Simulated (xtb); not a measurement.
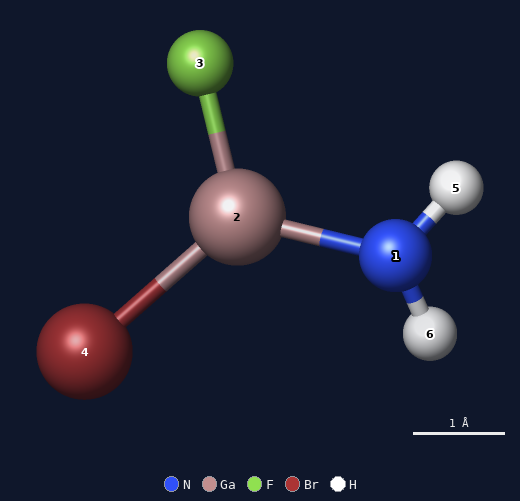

Fig. 1: The structure (ball-and-stick view, seen on its broad side; atoms are numbered from 1 in the order of the input). Sticks mark near contacts. Bond lengths as drawn: Br–Ga 2.26 Å, F–Ga 1.75 Å, Ga–N 1.83 Å and H–N 1.01 Å.

## Frequency calculation, with input and output: GaNH2BrF

The run: frequency calculation of GaNH2BrF. Method and program: GFN2-xTB (xtb 6.7.1).

The geometry was optimised with GFN2-xTB.

**Input (struc.tmol)**
```
$coord
     -0.092861141764      2.096632238011     -0.178881474957  n
      0.305039591037     -1.340892966251     -0.025775864340  ga
      2.763705560004     -2.475068791729      1.869090315345  f
     -1.874646110151     -4.193226681500     -2.349742155143  br
      0.728697290917      3.097393399090      1.235597426587  h
     -1.829935190043      2.815181699639     -0.550307144752  h
$end
```

**File detailed.inp**
```
$hess
   sccacc=0.005
$end
```

Hardware: 1 thread of Intel Xeon @ 2.50GHz (Skylake/Cascade Lake), 189 GiB of memory available, shared host.

Command:
```bash
xtb struc.tmol --hess --gfn 2 -I detailed.inp --chrg 0 --parallel 1 | tee out.txt
```

**Output**
```
* xtb version 6.7.1
   ID    Z sym.   atoms
    1    7 n      1
    2   31 ga     2
    3    9 f      3
    4   35 br     4
    5    1 h      5, 6

           -------------------------------------------------
          |                Calculation Setup                |
           -------------------------------------------------

          program call               : xtb struc.tmol --hess --gfn 2 -I detailed.inp --chrg 0 --parallel 1
          coordinate file            : struc.tmol
          omp threads                :                     1

           -------------------------------------------------
          |                 G F N 2 - x T B                 |
           -------------------------------------------------

      * Hamiltonian:
        H0-scaling (s, p, d)           1.850000    2.230000    2.230000
        zeta-weighting                 0.500000
      * Dispersion:
        s8                             2.700000
        a1                             0.520000
        a2                             5.000000
        s9                             5.000000
      * Repulsion:
        kExp                           1.500000    1.000000
        rExp                           1.000000
      * Coulomb:
        alpha                          2.000000
        third order                    shell-resolved
        anisotropic                    true
        a3                             3.000000
        a5                             4.000000
        cn-shift                       1.200000
        cn-exp                         4.000000
        max-rad                        5.000000

          ...................................................
          :                      SETUP                      :
          :.................................................:
          :  # basis functions                  30          :
          :  # atomic orbitals                  28          :
          :  # shells                           12          :
          :  # electrons                        24          :
          :  max. iterations                   250          :
          :  Hamiltonian                  GFN2-xTB          :
          :  restarted?                      false          :
          :  GBSA solvation                  false          :
          :  PC potential                    false          :
          :  electronic temp.          300.0000000     K    :
          :  accuracy                    1.0000000          :
          :  -> integral cutoff          0.2500000E+02      :
          :  -> integral neglect         0.1000000E-07      :
          :  -> SCF convergence          0.1000000E-05 Eh   :
          :  -> wf. convergence          0.1000000E-03 e    :
          :  Broyden damping             0.4000000          :
          :  net charge                          0          :
          :  unpaired electrons                  0          :
          ...................................................

 iter      E             dE          RMSdq      gap      omega  full diag
   1    -14.0834943 -0.140835E+02  0.151E+01    3.04       0.0  T
   2    -14.1226094 -0.391151E-01  0.896E+00    3.82       1.0  T
   3    -14.1306008 -0.799144E-02  0.547E+00    3.42       1.0  T
   4    -14.1341087 -0.350787E-02  0.152E+00    3.46       1.0  T
   5    -14.1345282 -0.419525E-03  0.118E+00    3.50       1.0  T
   6    -14.1349097 -0.381492E-03  0.599E-01    3.52       1.0  T
   7    -14.1350864 -0.176770E-03  0.495E-01    3.55       1.0  T
   8    -14.1351645 -0.780744E-04  0.196E-01    3.55       1.0  T
   9    -14.1352164 -0.519201E-04  0.363E-02    3.51       1.1  T
  10    -14.1352203 -0.381776E-05  0.117E-02    3.52       3.5  T
  11    -14.1352203 -0.451076E-07  0.599E-03    3.52       6.8  T
  12    -14.1352203 -0.250122E-07  0.262E-03    3.52      15.6  T
  13    -14.1352203 -0.693197E-08  0.134E-03    3.52      30.4  T
  14    -14.1352203 -0.415971E-09  0.293E-04    3.52     139.2  T
  15    -14.1352203 -0.467768E-10  0.310E-05    3.52    1317.7  T

   *** convergence criteria satisfied after 15 iterations ***

         #    Occupation            Energy/Eh            Energy/eV
      -------------------------------------------------------------
         1        2.0000           -0.8671856             -23.5973
       ...           ...                  ...                  ...
         6        2.0000           -0.5095578             -13.8658
         7        2.0000           -0.5062937             -13.7770
         8        2.0000           -0.5019981             -13.6601
         9        2.0000           -0.4855264             -13.2118
        10        2.0000           -0.4661079             -12.6834
        11        2.0000           -0.4633472             -12.6083
        12        2.0000           -0.4449951             -12.1089 (HOMO)
        13                         -0.3157088              -8.5909 (LUMO)
        14                         -0.1457624              -3.9664
        15                         -0.0486169              -1.3229
        16                         -0.0166954              -0.4543
        17                         -0.0080049              -0.2178
       ...                                ...                  ...
        28                          2.2546764              61.3529
      -------------------------------------------------------------
                  HL-Gap            0.1292863 Eh            3.5181 eV
             Fermi-level           -0.3803519 Eh          -10.3499 eV

 SCC (total)                   0 d,  0 h,  0 min,  0.013 sec
 SCC setup                      ...        0 min,  0.000 sec (  1.648%)
 Dispersion                     ...        0 min,  0.000 sec (  0.510%)
 classical contributions        ...        0 min,  0.000 sec (  0.241%)
 integral evaluation            ...        0 min,  0.002 sec ( 12.331%)
 iterations                     ...        0 min,  0.008 sec ( 59.661%)
 molecular gradient             ...        0 min,  0.003 sec ( 22.300%)
 printout                       ...        0 min,  0.000 sec (  3.027%)

         :::::::::::::::::::::::::::::::::::::::::::::::::::::
         ::                     SUMMARY                     ::
         :::::::::::::::::::::::::::::::::::::::::::::::::::::
         :: total energy             -14.083243337921 Eh    ::
         :: gradient norm              0.000149199312 Eh/a0 ::
         :: HOMO-LUMO gap              3.518057978405 eV    ::
         ::.................................................::
         :: SCC energy               -14.135218910010 Eh    ::
         :: -> isotropic ES            0.044689415519 Eh    ::
         :: -> anisotropic ES         -0.002902476949 Eh    ::
         :: -> anisotropic XC         -0.012507079123 Eh    ::
         :: -> dispersion             -0.003148294529 Eh    ::
         :: repulsion energy           0.051975572090 Eh    ::
         :: add. restraining           0.000000000000 Eh    ::
         :: total charge              -0.000000000000 e     ::
         :::::::::::::::::::::::::::::::::::::::::::::::::::::

           -------------------------------------------------
          |                Numerical Hessian                |
           -------------------------------------------------
step length          :   0.00500
SCC accuracy         :   0.00500
Hessian scale factor :   1.00000
frozen atoms in %    :   0.00000    0
RMS gradient         :   0.00015
estimated CPU  time      0.01 min

writing file <hessian>.

 projected vibrational frequencies (cm⁻¹)
eigval :       -0.00    -0.00    -0.00     0.00     0.00     0.00
eigval :       89.75   124.09   125.94   213.19   282.77   427.28
eigval :      469.66   596.54   657.46  1413.14  3355.38  3393.08
           -------------------------------------------------
          |                Property Printout                |
           -------------------------------------------------

    * Orbital Energies and Occupations

         #    Occupation            Energy/Eh            Energy/eV
      -------------------------------------------------------------
         1        2.0000           -0.8671856             -23.5973
         2        2.0000           -0.8141339             -22.1537
         3        2.0000           -0.6469119             -17.6034
         4        2.0000           -0.5946957             -16.1825
         5        2.0000           -0.5575895             -15.1728
         6        2.0000           -0.5095578             -13.8658
         7        2.0000           -0.5062938             -13.7770
         8        2.0000           -0.5019981             -13.6601
         9        2.0000           -0.4855264             -13.2118
        10        2.0000           -0.4661079             -12.6834
        11        2.0000           -0.4633472             -12.6083
        12        2.0000           -0.4449951             -12.1089 (HOMO)
        13                         -0.3157088              -8.5909 (LUMO)
        14                         -0.1457624              -3.9664
        15                         -0.0486169              -1.3229
        16                         -0.0166954              -0.4543
        17                         -0.0080049              -0.2178
        18                          0.0048288               0.1314
        19                          0.0095626               0.2602
        20                          0.0236888               0.6446
        21                          0.0372961               1.0149
        22                          0.0937094               2.5500
        23                          0.1206145               3.2821
       ...                                ...                  ...
        28                          2.2546764              61.3529
      -------------------------------------------------------------
                  HL-Gap            0.1292863 Eh            3.5181 eV
             Fermi-level           -0.3803519 Eh          -10.3499 eV

     #   Z          covCN         q      C6AA      α(0)
     1   7 n        2.527    -0.328    28.481     7.926
     2  31 ga       2.321     0.161   214.646    32.856
     3   9 f        0.693    -0.243    11.698     4.038
     4  35 br       0.818    -0.004   184.822    21.919
     5   1 h        0.861     0.212     1.048     1.604
     6   1 h        0.861     0.202     1.093     1.638

 Mol. C6AA /au·bohr⁶  :       1476.597555
 Mol. C8AA /au·bohr⁸  :      93238.602634
 Mol. α(0) /au        :         69.980063

Wiberg/Mayer (AO) data.
largest (>0.10) Wiberg bond orders for each atom

 ---------------------------------------------------------------------------
     #   Z sym  total        # sym  WBO       # sym  WBO       # sym  WBO
 ---------------------------------------------------------------------------
     1   7 n    3.268 --     2 ga   1.177     6 h    0.910     5 h    0.905
                             4 br   0.188
     2  31 ga   3.649 --     4 br   1.247     1 n    1.177     3 f    1.136
     3   9 f    1.313 --     2 ga   1.136
     4  35 br   1.528 --     2 ga   1.247     1 n    0.188
     5   1 h    0.955 --     1 n    0.905
     6   1 h    0.959 --     1 n    0.910
 ---------------------------------------------------------------------------

Topologies differ in total number of bonds
Writing topology from bond orders to xtbtopo.mol

molecular dipole:
                 x           y           z       tot (Debye)
 q only:       -0.799       0.940      -0.238
   full:       -0.177       1.692       0.612       4.595
molecular quadrupole (traceless):
                xx          xy          yy          xz          yz          zz
 q only:       -1.276       1.586       1.700      -1.327       2.555      -0.424
  q+dip:        0.656      -5.201      -1.203      -5.550      -3.320       0.547
   full:        1.314      -4.995      -2.986      -7.608      -3.537       1.672

           -------------------------------------------------
          |               Frequency Printout                |
           -------------------------------------------------
 projected vibrational frequencies (cm⁻¹)
Molecule has no symmetry elements
It seems to be the C1 point group
eigval :       -0.00    -0.00    -0.00     0.00     0.00     0.00
eigval :       89.75   124.09   125.94   213.19   282.77   427.28
eigval :      469.66   596.54   657.46  1413.14  3355.38  3393.08
 reduced masses (amu)
   1: 31.95   2: 60.16   3: 70.57   4: 41.22   5: 60.24   6: 48.21   7: 34.82   8: 25.71
   9: 43.33  10:  1.93  11: 63.98  12: 14.09  13: 27.62  14: 20.58  15:  3.82  16:  2.06
  17:  1.54  18:  2.10
 IR intensities (km·mol⁻¹)
   1:  5.06   2:  0.53   3:  0.47   4:  0.24   5:  0.46   6:  1.59   7:  6.15   8: 22.95
   9: 19.52  10: 31.05  11:  8.41  12:161.96  13: 93.69  14: 40.97  15:107.68  16: 25.92
  17: 13.32  18:  3.42
 Raman intensities (Ä⁴*amu⁻¹)
   1:  0.00   2:  0.00   3:  0.00   4:  0.00   5:  0.00   6:  0.00   7:  0.00   8:  0.00
   9:  0.00  10:  0.00  11:  0.00  12:  0.00  13:  0.00  14:  0.00  15:  0.00  16:  0.00
  17:  0.00  18:  0.00
 output can be read by thermo (or use thermo option).
 writing <g98.out> molden fake output.
 recommended (thermochemical) frequency scaling factor: 1.0
           -------------------------------------------------
          |             Thermodynamic Functions             |
           -------------------------------------------------

c1  symmetry found (for desy threshold:  0.10E+00) used in thermo

          ...................................................
          :                      SETUP                      :
          :.................................................:
          :  # frequencies                          12      :
          :  # imaginary freq.                       0      :
          :  linear?                             false      :
          :  only rotor calc.                    false      :
          :  symmetry                               c1      :
          :  rotational number                       1      :
          :  scaling factor                  1.0000000      :
          :  rotor cutoff                   50.0000000 cm⁻¹ :
          :  imag. cutoff                  -20.0000000 cm⁻¹ :
          :.................................................:

    mode    ω/cm⁻¹     T·S(HO)/kcal·mol⁻¹    T·S(FR)/kcal·mol⁻¹   T·S(vib)
   ------------------------------------------------------------------------
       1     89.75    -1.09288 ( 91.21%)    -0.88305 (  8.79%)    -1.07444
       2    124.09    -0.90508 ( 97.43%)    -0.78712 (  2.57%)    -0.90205
       3    125.94    -0.89656 ( 97.58%)    -0.78273 (  2.42%)    -0.89380
       4    213.19    -0.60113 ( 99.70%)    -0.62687 (  0.30%)    -0.60121
       5    282.77    -0.45224 ( 99.90%)    -0.54321 (  0.10%)    -0.45233
   ------------------------------------------------------------------------

   temp. (K)  partition function   enthalpy   heat capacity  entropy
                                   cal/mol     cal/K/mol   cal/K/mol   J/K/mol
 298.15  VIB   41.0                 2474.831     13.986     15.601
         ROT  0.255E+06              888.752      2.981     27.721
         INT  0.105E+08             3363.583     16.967     43.322
         TR   0.243E+28             1481.254      4.968     41.527
         TOT                        4844.8368    21.9352    84.8489   355.0079

       T/K    H(0)-H(T)+PV         H(T)/Eh          T*S/Eh         G(T)/Eh
   ------------------------------------------------------------------------
    298.15    0.772074E-02    0.331184E-01    0.403145E-01   -0.719607E-02
   ------------------------------------------------------------------------

         :::::::::::::::::::::::::::::::::::::::::::::::::::::
         ::                  THERMODYNAMIC                  ::
         :::::::::::::::::::::::::::::::::::::::::::::::::::::
         :: total free energy         -14.090439409696 Eh   ::
         ::.................................................::
         :: total energy              -14.083243337921 Eh   ::
         :: zero point energy           0.025397646598 Eh   ::
         :: G(RRHO) w/o ZPVE           -0.032593718373 Eh   ::
         :: G(RRHO) contrib.           -0.007196071775 Eh   ::
         :::::::::::::::::::::::::::::::::::::::::::::::::::::

           -------------------------------------------------
          | TOTAL ENERGY              -14.083243337921 Eh   |
          | TOTAL ENTHALPY            -14.050124952428 Eh   |
          | TOTAL FREE ENERGY         -14.090439409696 Eh   |
          | GRADIENT NORM               0.000149231004 Eh/α |
          | HOMO-LUMO GAP               3.518058842526 eV   |
           -------------------------------------------------

------------------------------------------------------------------------
------------------------------------------------------------------------
 total:
 *  cpu-time:     0 d,  0 h,  0 min,  0.413 sec
 * ratio c/w:     0.995 speedup
 SCF:
 *  cpu-time:     0 d,  0 h,  0 min,  0.012 sec
 * ratio c/w:     0.975 speedup
 analytical hessian:
 *  cpu-time:     0 d,  0 h,  0 min,  0.376 sec
 * ratio c/w:     0.997 speedup
```

**File vibspectrum**
```
$vibrational spectrum
#  mode     symmetry     wave number   IR intensity    selection rules
#                         cm**(-1)      (km*mol⁻¹)        IR
     1                      -0.00         0.00000          -
     2                      -0.00         0.00000          -
     3                      -0.00         0.00000          -
     4                       0.00         0.00000          -
     5                       0.00         0.00000          -
     6                       0.00         0.00000          -
     7        a             89.75         6.14667         YES
     8        a            124.09        22.95148         YES
     9        a            125.94        19.52095         YES
    10        a            213.19        31.05128         YES
    11        a            282.77         8.41264         YES
    12        a            427.28       161.95894         YES
    13        a            469.66        93.68649         YES
    14        a            596.54        40.96598         YES
    15        a            657.46       107.67802         YES
    16        a           1413.14        25.92099         YES
    17        a           3355.38        13.32453         YES
    18        a           3393.08         3.41700         YES
$end
```

**Standard error**
```
normal termination of xtb
```

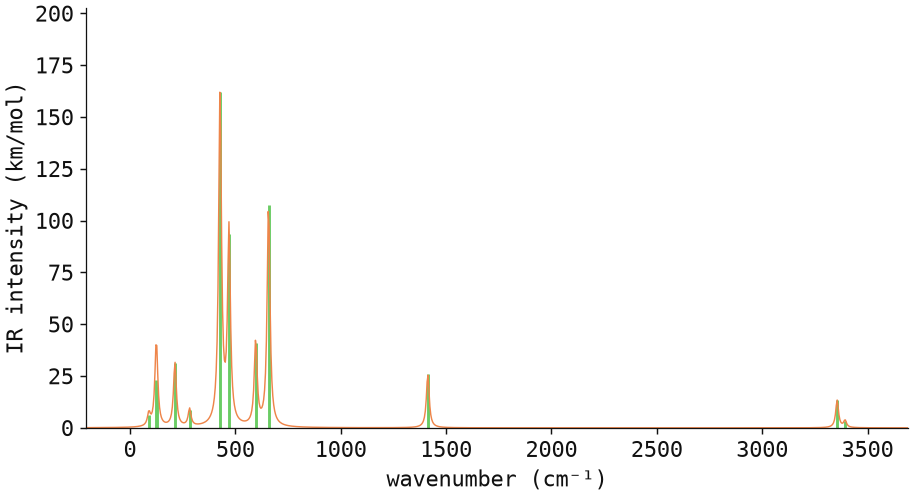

Fig. 2: Harmonic infrared spectrum, unscaled: sticks (degenerate modes added up, dark ones marked on the axis) with a Lorentzian envelope of 16 cm⁻¹ full width, scaled to the tallest stick. 12 modes from 90 to 3393 cm⁻¹, none imaginary. The strongest line is at 427 cm⁻¹ (162 km/mol). All modes, in cm⁻¹ (km/mol): 90 (6.1), 124 (23), 126 (19.5), 213 (31), 283 (8.4), 427 (162), 470 (94), 597 (41), 657 (108), 1413 (26), 3355 (13.3), 3393 (3.4).

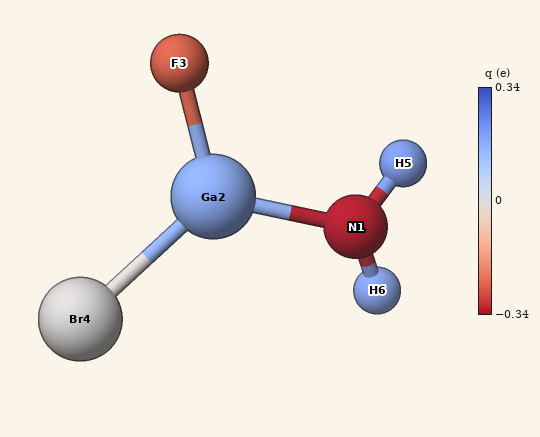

Fig. 3: Mulliken charges, as the colour of each atom (ball-and-stick view, seen at a tilt; atoms are numbered from 1 in the order of the input). By element: N −0.33, Ga +0.16, F −0.24, Br 0.00 and H +0.20 to +0.21 e.

**Key numbers**

- outcome: converged
- electrons treated: 24
- total energy: −14.083243 hartree
- dispersion energy: −0.003148 hartree
- basis functions: 30
- HOMO: −12.11 eV
- LUMO: −8.59 eV
- zero-point energy: 0.025398 hartree
- dipole moment: 4.60 D
- wavenumbers, lowest and highest: 90 and 3393 cm⁻¹
- peak memory: 0.071 GiB
